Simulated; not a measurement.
Run report: WH$_{7}$, molecular dynamics (part 1 of 3)

- system: WH$_{7}$, multiplicity 2
- method: UKS LDA/def2-SVP

It belongs to a series of runs on one base structure; here: dynamics from the highest image of the converged band. Figures and captions count atoms from 1; the log counts them from 0 in places.

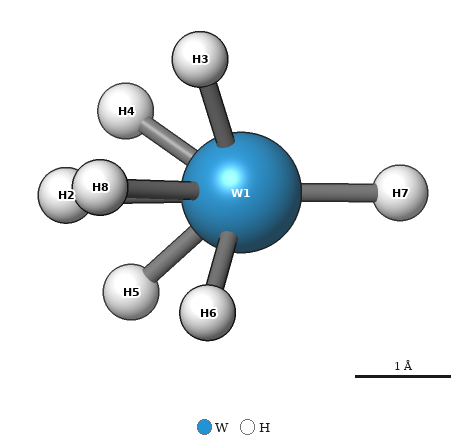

Figure 1. The input geometry (ball-and-stick view, seen at a tilt; atoms are numbered from 1 in the order of the input). Sticks mark near contacts. Bond lengths as drawn: H–W 1.69 to 1.88 Å.

The input:
```yaml
crystal:
  periodic: [false, false, false]
  atoms:
    - { symbol: W, position_ang: [0.096917, -0.090398, -0.214089] }
    - { symbol: H, position_ang: [-0.313654, 0.297677, 1.572687] }
    - { symbol: H, position_ang: [1.511238, 0.386367, 0.588036] }
    - { symbol: H, position_ang: [-0.080582, 1.425338, 0.51251] }
    - { symbol: H, position_ang: [-1.427145, 0.065688, 0.499792] }
    - { symbol: H, position_ang: [-0.372074, -1.51703, 0.570595] }
    - { symbol: H, position_ang: [0.257623, -0.235203, -1.98529] }
    - { symbol: H, position_ang: [0.327676, -0.33244, 1.635758] }
magnetization:
  spin_polarized: true
  initial_magnetization: 1
basis:
  gaussian: { orbitals: def2-SVP }
hamiltonian:
  xc: lda
md:
  timestep: 0.5
  n_steps: 200
  ensemble: nve
  temperature: 100.0
  initial_velocities: maxwell_boltzmann
  seed: 8411
```

Launched with:
```bash
dft run input.yaml --threads 1 --pin off --max-ram 2048MiB --backend cpu --events-out ev --progress --plain --runs-dir out
```

The program's output:
```
Engine: dft, x86_64-unknown-linux-gnu
Functional definition: SPW92
  exchange = slater_x
  correlation = pw_c
713 factors; their error is unknown
mean field evaluation 1: about -1928.5330 eV, gradient 1.6e1 eV
mean field evaluation 2: about -1926.9176 eV, gradient 2.5e1 eV
mean field evaluation 4: about -1930.2876 eV, gradient 1.9e0 eV
mean field evaluation 8: about -1930.3088 eV, gradient 4.3e-2 eV
mean field evaluation 16: about -1930.2766 eV, gradient 4.0e-5 eV
mean field -1930.27662228 eV, -70.9363574805 hartree, gradient 4.0e-5 eV, S^2 0.753042; 0 other end points of the search recorded, 0 dependent functions left out
the calculation of the forces begins
reference -1930.27666921 eV, -70.9363592048 hartree; 11, 10 occupied and 56, 57 virtual orbitals, 713 factors
md step     0: t =     0.00 fs  T =   100.0 K  F+E_penalty+E_count = -1930.27662228 eV  E_kin = 0.077556 eV  conserved = -1930.19906628 eV  (28 SCF iters)
these checks for a lower state are left out or cut short: starts, cluster_reference, orbital_swaps, neighbouring_geometries, increment
713 factors; their error is unknown
mean field -1930.27518299 eV, -70.9363045872 hartree, gradient 1.4e-5 eV, S^2 0.753009; 0 other end points of the search recorded, 0 dependent functions left out
the calculation of the forces begins
reference -1930.27522988 eV, -70.9363063105 hartree; 11, 10 occupied and 56, 57 virtual orbitals, 713 factors
md step     1: t =     0.50 fs  T =    98.2 K  F+E_penalty+E_count = -1930.27518299 eV  E_kin = 0.076128 eV  conserved = -1930.19905540 eV  (30 SCF iters)
[... from here on the SCF iterations and repeated set-up lines of each step are left out, up to the last step ...]
md step     2: t =     1.00 fs  T =    93.1 K  F+E_penalty+E_count = -1930.27121382 eV  E_kin = 0.072197 eV  conserved = -1930.19901711 eV  (31 SCF iters)
md step     3: t =     1.50 fs  T =    85.6 K  F+E_penalty+E_count = -1930.26533741 eV  E_kin = 0.066379 eV  conserved = -1930.19895879 eV  (31 SCF iters)
md step     4: t =     2.00 fs  T =    76.8 K  F+E_penalty+E_count = -1930.25849085 eV  E_kin = 0.059600 eV  conserved = -1930.19889098 eV  (30 SCF iters)
md step     5: t =     2.50 fs  T =    68.3 K  F+E_penalty+E_count = -1930.25175928 eV  E_kin = 0.052934 eV  conserved = -1930.19882536 eV  (30 SCF iters)
md step     6: t =     3.00 fs  T =    61.1 K  F+E_penalty+E_count = -1930.24618916 eV  E_kin = 0.047416 eV  conserved = -1930.19877331 eV  (30 SCF iters)
md step     7: t =     3.50 fs  T =    56.6 K  F+E_penalty+E_count = -1930.24260854 eV  E_kin = 0.043865 eV  conserved = -1930.19874377 eV  (31 SCF iters)
md step     8: t =     4.00 fs  T =    55.1 K  F+E_penalty+E_count = -1930.24148421 eV  E_kin = 0.042742 eV  conserved = -1930.19874205 eV  (30 SCF iters)
md step     9: t =     4.50 fs  T =    56.8 K  F+E_penalty+E_count = -1930.24283964 eV  E_kin = 0.044071 eV  conserved = -1930.19876848 eV  (30 SCF iters)
md step    10: t =     5.00 fs  T =    61.2 K  F+E_penalty+E_count = -1930.24625196 eV  E_kin = 0.047434 eV  conserved = -1930.19881790 eV  (31 SCF iters)
md step    11: t =     5.50 fs  T =    67.1 K  F+E_penalty+E_count = -1930.25093317 eV  E_kin = 0.052053 eV  conserved = -1930.19888065 eV  (30 SCF iters)
md step    12: t =     6.00 fs  T =    73.4 K  F+E_penalty+E_count = -1930.25588385 eV  E_kin = 0.056940 eV  conserved = -1930.19894402 eV  (31 SCF iters)
md step    13: t =     6.50 fs  T =    78.8 K  F+E_penalty+E_count = -1930.26009359 eV  E_kin = 0.061099 eV  conserved = -1930.19899472 eV  (30 SCF iters)
md step    14: t =     7.00 fs  T =    82.2 K  F+E_penalty+E_count = -1930.26274854 eV  E_kin = 0.063727 eV  conserved = -1930.19902198 eV  (30 SCF iters)
md step    15: t =     7.50 fs  T =    83.0 K  F+E_penalty+E_count = -1930.26339870 eV  E_kin = 0.064378 eV  conserved = -1930.19902079 eV  (30 SCF iters)
md step    16: t =     8.00 fs  T =    81.3 K  F+E_penalty+E_count = -1930.26203893 eV  E_kin = 0.063046 eV  conserved = -1930.19899297 eV  (30 SCF iters)
md step    17: t =     8.50 fs  T =    77.5 K  F+E_penalty+E_count = -1930.25907788 eV  E_kin = 0.060130 eV  conserved = -1930.19894801 eV  (30 SCF iters)
md step    18: t =     9.00 fs  T =    72.6 K  F+E_penalty+E_count = -1930.25519554 eV  E_kin = 0.056296 eV  conserved = -1930.19889935 eV  (31 SCF iters)
md step    19: t =     9.50 fs  T =    67.4 K  F+E_penalty+E_count = -1930.25113692 eV  E_kin = 0.052277 eV  conserved = -1930.19885995 eV  (31 SCF iters)
md step    20: t =    10.00 fs  T =    62.8 K  F+E_penalty+E_count = -1930.24751396 eV  E_kin = 0.048676 eV  conserved = -1930.19883753 eV  (31 SCF iters)
md step    21: t =    10.50 fs  T =    59.1 K  F+E_penalty+E_count = -1930.24468615 eV  E_kin = 0.045854 eV  conserved = -1930.19883215 eV  (30 SCF iters)
md step    22: t =    11.00 fs  T =    56.6 K  F+E_penalty+E_count = -1930.24275288 eV  E_kin = 0.043915 eV  conserved = -1930.19883827 eV  (30 SCF iters)
md step    23: t =    11.50 fs  T =    55.2 K  F+E_penalty+E_count = -1930.24163417 eV  E_kin = 0.042786 eV  conserved = -1930.19884822 eV  (30 SCF iters)
md step    24: t =    12.00 fs  T =    54.6 K  F+E_penalty+E_count = -1930.24118500 eV  E_kin = 0.042329 eV  conserved = -1930.19885608 eV  (31 SCF iters)
md step    25: t =    12.50 fs  T =    54.7 K  F+E_penalty+E_count = -1930.24128550 eV  E_kin = 0.042426 eV  conserved = -1930.19885954 eV  (30 SCF iters)
md step    26: t =    13.00 fs  T =    55.5 K  F+E_penalty+E_count = -1930.24187769 eV  E_kin = 0.043018 eV  conserved = -1930.19885987 eV  (31 SCF iters)
md step    27: t =    13.50 fs  T =    56.8 K  F+E_penalty+E_count = -1930.24295030 eV  E_kin = 0.044090 eV  conserved = -1930.19886023 eV  (30 SCF iters)
md step    28: t =    14.00 fs  T =    58.8 K  F+E_penalty+E_count = -1930.24449422 eV  E_kin = 0.045631 eV  conserved = -1930.19886370 eV  (30 SCF iters)
md step    29: t =    14.50 fs  T =    61.4 K  F+E_penalty+E_count = -1930.24645562 eV  E_kin = 0.047583 eV  conserved = -1930.19887215 eV  (30 SCF iters)
md step    30: t =    15.00 fs  T =    64.2 K  F+E_penalty+E_count = -1930.24870578 eV  E_kin = 0.049820 eV  conserved = -1930.19888572 eV  (31 SCF iters)
md step    31: t =    15.50 fs  T =    67.2 K  F+E_penalty+E_count = -1930.25103707 eV  E_kin = 0.052134 eV  conserved = -1930.19890324 eV  (30 SCF iters)
md step    32: t =    16.00 fs  T =    70.0 K  F+E_penalty+E_count = -1930.25318292 eV  E_kin = 0.054261 eV  conserved = -1930.19892188 eV  (30 SCF iters)
md step    33: t =    16.50 fs  T =    72.1 K  F+E_penalty+E_count = -1930.25485787 eV  E_kin = 0.055919 eV  conserved = -1930.19893866 eV  (30 SCF iters)
md step    34: t =    17.00 fs  T =    73.3 K  F+E_penalty+E_count = -1930.25580504 eV  E_kin = 0.056854 eV  conserved = -1930.19895067 eV  (30 SCF iters)
md step    35: t =    17.50 fs  T =    73.3 K  F+E_penalty+E_count = -1930.25584242 eV  E_kin = 0.056887 eV  conserved = -1930.19895543 eV  (30 SCF iters)
md step    36: t =    18.00 fs  T =    72.1 K  F+E_penalty+E_count = -1930.25490004 eV  E_kin = 0.055948 eV  conserved = -1930.19895160 eV  (30 SCF iters)
md step    37: t =    18.50 fs  T =    69.8 K  F+E_penalty+E_count = -1930.25304133 eV  E_kin = 0.054103 eV  conserved = -1930.19893876 eV  (30 SCF iters)
md step    38: t =    19.00 fs  T =    66.5 K  F+E_penalty+E_count = -1930.25046825 eV  E_kin = 0.051550 eV  conserved = -1930.19891825 eV  (31 SCF iters)
md step    39: t =    19.50 fs  T =    62.7 K  F+E_penalty+E_count = -1930.24750688 eV  E_kin = 0.048615 eV  conserved = -1930.19889169 eV  (31 SCF iters)
md step    40: t =    20.00 fs  T =    58.9 K  F+E_penalty+E_count = -1930.24457792 eV  E_kin = 0.045716 eV  conserved = -1930.19886172 eV  (30 SCF iters)
md step    41: t =    20.50 fs  T =    55.9 K  F+E_penalty+E_count = -1930.24214960 eV  E_kin = 0.043317 eV  conserved = -1930.19883275 eV  (30 SCF iters)
md step    42: t =    21.00 fs  T =    54.0 K  F+E_penalty+E_count = -1930.24067015 eV  E_kin = 0.041860 eV  conserved = -1930.19881009 eV  (30 SCF iters)
md step    43: t =    21.50 fs  T =    53.7 K  F+E_penalty+E_count = -1930.24048478 eV  E_kin = 0.041685 eV  conserved = -1930.19879944 eV  (31 SCF iters)
md step    44: t =    22.00 fs  T =    55.4 K  F+E_penalty+E_count = -1930.24174785 eV  E_kin = 0.042942 eV  conserved = -1930.19880535 eV  (30 SCF iters)
md step    45: t =    22.50 fs  T =    58.7 K  F+E_penalty+E_count = -1930.24435410 eV  E_kin = 0.045525 eV  conserved = -1930.19882929 eV  (30 SCF iters)
md step    46: t =    23.00 fs  T =    63.2 K  F+E_penalty+E_count = -1930.24791849 eV  E_kin = 0.049050 eV  conserved = -1930.19886815 eV  (30 SCF iters)
md step    47: t =    23.50 fs  T =    68.2 K  F+E_penalty+E_count = -1930.25182540 eV  E_kin = 0.052911 eV  conserved = -1930.19891444 eV  (30 SCF iters)
md step    48: t =    24.00 fs  T =    72.7 K  F+E_penalty+E_count = -1930.25534487 eV  E_kin = 0.056387 eV  conserved = -1930.19895817 eV  (31 SCF iters)
md step    49: t =    24.50 fs  T =    75.8 K  F+E_penalty+E_count = -1930.25778643 eV  E_kin = 0.058797 eV  conserved = -1930.19898983 eV  (30 SCF iters)
md step    50: t =    25.00 fs  T =    76.9 K  F+E_penalty+E_count = -1930.25864628 eV  E_kin = 0.059643 eV  conserved = -1930.19900291 eV  (31 SCF iters)
md step    51: t =    25.50 fs  T =    75.7 K  F+E_penalty+E_count = -1930.25770837 eV  E_kin = 0.058713 eV  conserved = -1930.19899564 eV  (31 SCF iters)
md step    52: t =    26.00 fs  T =    72.3 K  F+E_penalty+E_count = -1930.25507706 eV  E_kin = 0.056107 eV  conserved = -1930.19897020 eV  (30 SCF iters)
md step    53: t =    26.50 fs  T =    67.3 K  F+E_penalty+E_count = -1930.25114516 eV  E_kin = 0.052213 eV  conserved = -1930.19893189 eV  (30 SCF iters)
md step    54: t =    27.00 fs  T =    61.4 K  F+E_penalty+E_count = -1930.24651327 eV  E_kin = 0.047626 eV  conserved = -1930.19888747 eV  (30 SCF iters)
md step    55: t =    27.50 fs  T =    55.5 K  F+E_penalty+E_count = -1930.24188440 eV  E_kin = 0.043041 eV  conserved = -1930.19884351 eV  (30 SCF iters)
md step    56: t =    28.00 fs  T =    50.5 K  F+E_penalty+E_count = -1930.23795605 eV  E_kin = 0.039150 eV  conserved = -1930.19880618 eV  (31 SCF iters)
md step    57: t =    28.50 fs  T =    47.1 K  F+E_penalty+E_count = -1930.23532280 eV  E_kin = 0.036543 eV  conserved = -1930.19877996 eV  (31 SCF iters)
md step    58: t =    29.00 fs  T =    45.9 K  F+E_penalty+E_count = -1930.23440153 eV  E_kin = 0.035633 eV  conserved = -1930.19876821 eV  (30 SCF iters)
md step    59: t =    29.50 fs  T =    47.2 K  F+E_penalty+E_count = -1930.23538043 eV  E_kin = 0.036608 eV  conserved = -1930.19877217 eV  (31 SCF iters)
md step    60: t =    30.00 fs  T =    50.8 K  F+E_penalty+E_count = -1930.23819683 eV  E_kin = 0.039405 eV  conserved = -1930.19879154 eV  (32 SCF iters)
md step    61: t =    30.50 fs  T =    56.4 K  F+E_penalty+E_count = -1930.24254165 eV  E_kin = 0.043717 eV  conserved = -1930.19882461 eV  (30 SCF iters)
md step    62: t =    31.00 fs  T =    63.2 K  F+E_penalty+E_count = -1930.24788985 eV  E_kin = 0.049022 eV  conserved = -1930.19886740 eV  (30 SCF iters)
md step    63: t =    31.50 fs  T =    70.5 K  F+E_penalty+E_count = -1930.25355919 eV  E_kin = 0.054644 eV  conserved = -1930.19891539 eV  (30 SCF iters)
md step    64: t =    32.00 fs  T =    77.1 K  F+E_penalty+E_count = -1930.25878973 eV  E_kin = 0.059827 eV  conserved = -1930.19896225 eV  (30 SCF iters)
md step    65: t =    32.50 fs  T =    82.3 K  F+E_penalty+E_count = -1930.26284548 eV  E_kin = 0.063844 eV  conserved = -1930.19900107 eV  (30 SCF iters)
md step    66: t =    33.00 fs  T =    85.2 K  F+E_penalty+E_count = -1930.26512671 eV  E_kin = 0.066102 eV  conserved = -1930.19902468 eV  (30 SCF iters)
md step    67: t =    33.50 fs  T =    85.4 K  F+E_penalty+E_count = -1930.26528110 eV  E_kin = 0.066254 eV  conserved = -1930.19902702 eV  (31 SCF iters)
md step    68: t =    34.00 fs  T =    82.9 K  F+E_penalty+E_count = -1930.26329331 eV  E_kin = 0.064288 eV  conserved = -1930.19900528 eV  (30 SCF iters)
md step    69: t =    34.50 fs  T =    78.1 K  F+E_penalty+E_count = -1930.25952587 eV  E_kin = 0.060565 eV  conserved = -1930.19896131 eV  (31 SCF iters)
md step    70: t =    35.00 fs  T =    71.9 K  F+E_penalty+E_count = -1930.25468720 eV  E_kin = 0.055785 eV  conserved = -1930.19890211 eV  (30 SCF iters)
md step    71: t =    35.50 fs  T =    65.6 K  F+E_penalty+E_count = -1930.24971576 eV  E_kin = 0.050876 eV  conserved = -1930.19884011 eV  (30 SCF iters)
md step    72: t =    36.00 fs  T =    60.3 K  F+E_penalty+E_count = -1930.24558954 eV  E_kin = 0.046800 eV  conserved = -1930.19878927 eV  (32 SCF iters)
md step    73: t =    36.50 fs  T =    57.2 K  F+E_penalty+E_count = -1930.24310800 eV  E_kin = 0.044346 eV  conserved = -1930.19876156 eV  (30 SCF iters)
md step    74: t =    37.00 fs  T =    56.7 K  F+E_penalty+E_count = -1930.24270770 eV  E_kin = 0.043945 eV  conserved = -1930.19876288 eV  (30 SCF iters)
md step    75: t =    37.50 fs  T =    58.8 K  F+E_penalty+E_count = -1930.24437175 eV  E_kin = 0.045581 eV  conserved = -1930.19879124 eV  (30 SCF iters)
md step    76: t =    38.00 fs  T =    62.9 K  F+E_penalty+E_count = -1930.24765910 eV  E_kin = 0.048821 eV  conserved = -1930.19883806 eV  (30 SCF iters)
md step    77: t =    38.50 fs  T =    68.3 K  F+E_penalty+E_count = -1930.25183561 eV  E_kin = 0.052944 eV  conserved = -1930.19889147 eV  (30 SCF iters)
md step    78: t =    39.00 fs  T =    73.6 K  F+E_penalty+E_count = -1930.25605653 eV  E_kin = 0.057116 eV  conserved = -1930.19894020 eV  (29 SCF iters)
md step    79: t =    39.50 fs  T =    78.1 K  F+E_penalty+E_count = -1930.25954351 eV  E_kin = 0.060568 eV  conserved = -1930.19897580 eV  (29 SCF iters)
md step    80: t =    40.00 fs  T =    80.9 K  F+E_penalty+E_count = -1930.26171714 eV  E_kin = 0.062723 eV  conserved = -1930.19899435 eV  (31 SCF iters)
md step    81: t =    40.50 fs  T =    81.6 K  F+E_penalty+E_count = -1930.26226639 eV  E_kin = 0.063271 eV  conserved = -1930.19899511 eV  (31 SCF iters)
md step    82: t =    41.00 fs  T =    80.2 K  F+E_penalty+E_count = -1930.26116185 eV  E_kin = 0.062181 eV  conserved = -1930.19898043 eV  (31 SCF iters)
md step    83: t =    41.50 fs  T =    76.9 K  F+E_penalty+E_count = -1930.25862275 eV  E_kin = 0.059669 eV  conserved = -1930.19895401 eV  (31 SCF iters)
md step    84: t =    42.00 fs  T =    72.4 K  F+E_penalty+E_count = -1930.25505648 eV  E_kin = 0.056136 eV  conserved = -1930.19892086 eV  (31 SCF iters)
md step    85: t =    42.50 fs  T =    67.2 K  F+E_penalty+E_count = -1930.25098098 eV  E_kin = 0.052095 eV  conserved = -1930.19888587 eV  (29 SCF iters)
md step    86: t =    43.00 fs  T =    62.0 K  F+E_penalty+E_count = -1930.24694409 eV  E_kin = 0.048090 eV  conserved = -1930.19885392 eV  (30 SCF iters)
md step    87: t =    43.50 fs  T =    57.5 K  F+E_penalty+E_count = -1930.24344641 eV  E_kin = 0.044617 eV  conserved = -1930.19882920 eV  (30 SCF iters)
md step    88: t =    44.00 fs  T =    54.2 K  F+E_penalty+E_count = -1930.24087597 eV  E_kin = 0.042061 eV  conserved = -1930.19881460 eV  (31 SCF iters)
md step    89: t =    44.50 fs  T =    52.4 K  F+E_penalty+E_count = -1930.23946167 eV  E_kin = 0.040650 eV  conserved = -1930.19881161 eV  (30 SCF iters)
md step    90: t =    45.00 fs  T =    52.1 K  F+E_penalty+E_count = -1930.23925015 eV  E_kin = 0.040430 eV  conserved = -1930.19881997 eV  (30 SCF iters)
md step    91: t =    45.50 fs  T =    53.2 K  F+E_penalty+E_count = -1930.24011068 eV  E_kin = 0.041273 eV  conserved = -1930.19883759 eV  (31 SCF iters)
md step    92: t =    46.00 fs  T =    55.3 K  F+E_penalty+E_count = -1930.24176919 eV  E_kin = 0.042909 eV  conserved = -1930.19886067 eV  (31 SCF iters)
md step    93: t =    46.50 fs  T =    58.0 K  F+E_penalty+E_count = -1930.24386871 eV  E_kin = 0.044984 eV  conserved = -1930.19888448 eV  (31 SCF iters)
md step    94: t =    47.00 fs  T =    60.8 K  F+E_penalty+E_count = -1930.24604518 eV  E_kin = 0.047142 eV  conserved = -1930.19890355 eV  (31 SCF iters)
md step    95: t =    47.50 fs  T =    63.3 K  F+E_penalty+E_count = -1930.24800518 eV  E_kin = 0.049090 eV  conserved = -1930.19891487 eV  (31 SCF iters)
md step    96: t =    48.00 fs  T =    65.3 K  F+E_penalty+E_count = -1930.24957752 eV  E_kin = 0.050660 eV  conserved = -1930.19891758 eV  (30 SCF iters)
md step    97: t =    48.50 fs  T =    66.8 K  F+E_penalty+E_count = -1930.25072410 eV  E_kin = 0.051810 eV  conserved = -1930.19891416 eV  (29 SCF iters)
md step    98: t =    49.00 fs  T =    67.8 K  F+E_penalty+E_count = -1930.25150020 eV  E_kin = 0.052591 eV  conserved = -1930.19890965 eV  (30 SCF iters)
md step    99: t =    49.50 fs  T =    68.4 K  F+E_penalty+E_count = -1930.25197875 eV  E_kin = 0.053070 eV  conserved = -1930.19890899 eV  (30 SCF iters)
md step   100: t =    50.00 fs  T =    68.7 K  F+E_penalty+E_count = -1930.25217535 eV  E_kin = 0.053261 eV  conserved = -1930.19891457 eV  (31 SCF iters)
md step   101: t =    50.50 fs  T =    68.5 K  F+E_penalty+E_count = -1930.25201319 eV  E_kin = 0.053089 eV  conserved = -1930.19892423 eV  (31 SCF iters)
md step   102: t =    51.00 fs  T =    67.6 K  F+E_penalty+E_count = -1930.25135285 eV  E_kin = 0.052420 eV  conserved = -1930.19893297 eV  (31 SCF iters)
md step   103: t =    51.50 fs  T =    65.9 K  F+E_penalty+E_count = -1930.25007219 eV  E_kin = 0.051138 eV  conserved = -1930.19893427 eV  (31 SCF iters)
md step   104: t =    52.00 fs  T =    63.5 K  F+E_penalty+E_count = -1930.24816141 eV  E_kin = 0.049237 eV  conserved = -1930.19892415 eV  (30 SCF iters)
md step   105: t =    52.50 fs  T =    60.4 K  F+E_penalty+E_count = -1930.24578291 eV  E_kin = 0.046880 eV  conserved = -1930.19890279 eV  (31 SCF iters)
md step   106: t =    53.00 fs  T =    57.2 K  F+E_penalty+E_count = -1930.24326850 eV  E_kin = 0.044394 eV  conserved = -1930.19887461 eV  (30 SCF iters)
md step   107: t =    53.50 fs  T =    54.4 K  F+E_penalty+E_count = -1930.24105333 eV  E_kin = 0.042207 eV  conserved = -1930.19884669 eV  (30 SCF iters)
```

Time and hardware: the LDA/def2-SVP dynamics run behind this (8 atoms in its input) took 3.4 min (wall time) on one thread of Intel Xeon Platinum 8488C (Sapphire Rapids), with a peak memory of 0.14 GiB. The host was shared, so the time is rough. The program was a development build.
